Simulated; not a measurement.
# Geometry relaxation of Na3F

- system: Na3F (Fm-3m, 4 atoms in the cell)
- method: DFT, lda+u, plane waves, PAW

The structure was made by swapping elements on the sites of another compound; it need not be a known phase.

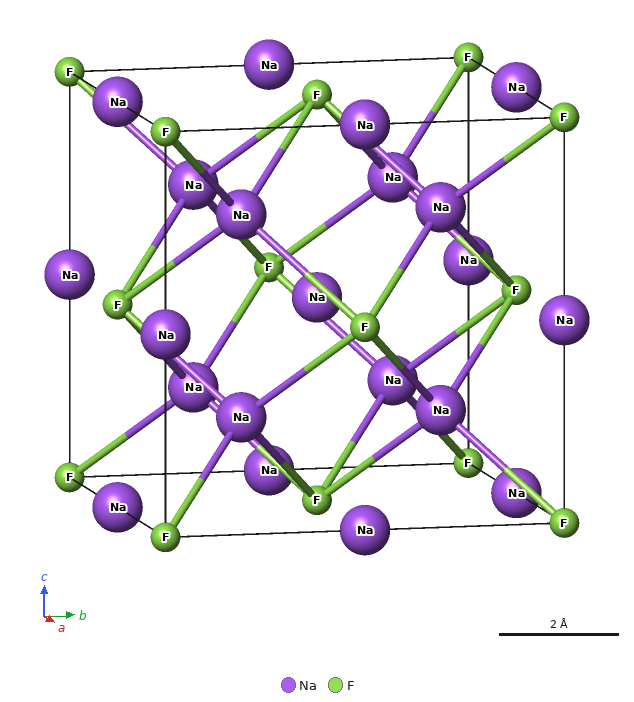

The structure as given in the input (ball-and-stick view of the cell 4 times as large as that of the calculation, set on its symmetry axes, seen slightly off an axis).

## What the run reported

| quantity | value |
| --- | --- |
| outcome | refused by the program |
| space group (tolerance 0.01 Å) | Fm-3m (225) |
| hardware | 1 thread of Arm Neoverse V2, 24 GiB of memory available, shared host |

The input was spoiled on purpose: an unknown functional (`hamiltonian.xc`). The program refused the input: “YAML parse error: error: line 16 column 7: hamiltonian.xc: unknown variant `lda+u`, expected one of `lda`, `lda-pw`, `pw92`, `pbe`, `pbesol`, `rpbe`, `revpbe`, `blyp`, `pbe0`, `revpbe0`, `b3lyp`, `b3lyp5`, `hse06`, `wpbeh`, `hiss`, `lc_wpbe`, `cam_b3lyp`, `hf`, `r2scan`, `r2scanh`, `r2scan0`, `r2scan50` --> …”

## Input file
```yaml
crystal:
  lattice:
    - [0.0, 3.4637713996, 3.4637713996]
    - [3.4637713996, 0.0, 3.4637713996]
    - [3.4637713996, 3.4637713996, 0.0]
  atoms:
    - { symbol: Na, position: [0.5, 0.5, 0.5] }
    - { symbol: Na, position: [0.25, 0.25, 0.25] }
    - { symbol: Na, position: [0.75, 0.75, 0.75] }
    - { symbol: F, position: [0.0, 0.0, 0.0] }
basis:
  ecutwfc: 420
kpoints:
  mp_grid: { grid: [12, 12, 12] }
hamiltonian:
  xc: lda+u
scf:
  occupations: { method: gaussian, width: 0.1 }
  max_iter: 100
output:
  forces: true
  eigenvalues: true
  stress: true
relax:
  adjacent_minimum: "off"
  f_tol: 0.01
  max_steps: 80
  cell: { stress_tol: 0.05 }
```

Launched with:
```bash
dft run input.yaml --threads 1 --pin off --max-ram 2560MiB --backend cpu --events-out ev --progress --plain --runs-dir out
```

## The program's output
```
Error: YAML parse error: error: line 16 column 7: hamiltonian.xc: unknown variant `lda+u`, expected one of `lda`, `lda-pw`, `pw92`, `pbe`, `pbesol`, `rpbe`, `revpbe`, `blyp`, `pbe0`, `revpbe0`, `b3lyp`, `b3lyp5`, `hse06`, `wpbeh`, `hiss`, `lc_wpbe`, `cam_b3lyp`, `hf`, `r2scan`, `r2scanh`, `r2scan0`, `r2scan50`
  --> <input>:16:7
   |
14 |   mp_grid: { grid: [12, 12, 12] }
15 | hamiltonian:
16 |   xc: lda+u
   |       ^ hamiltonian.xc: unknown variant `lda+u`, expected one of `lda`, `lda-pw`, `pw92`, `pbe`, `pbesol`, `rpbe`, `revpbe`, `blyp`, `pbe0`, `revpbe0`, `b3lyp`, `b3lyp5`, `hse06`, `wpbeh`, `hiss`, `lc_wpbe`, `cam_b3lyp`, `hf`, `r2scan`, `r2scanh`, `r2scan0`, `r2scan50`
17 | scf:
18 |   occupations: { method: gaussian, width: 0.1 }
   |
```

The run behind this (4 atoms in its input) lasted 0.02 s of wall time on one thread of Arm Neoverse V2. The machine was shared, and the program was a development build.
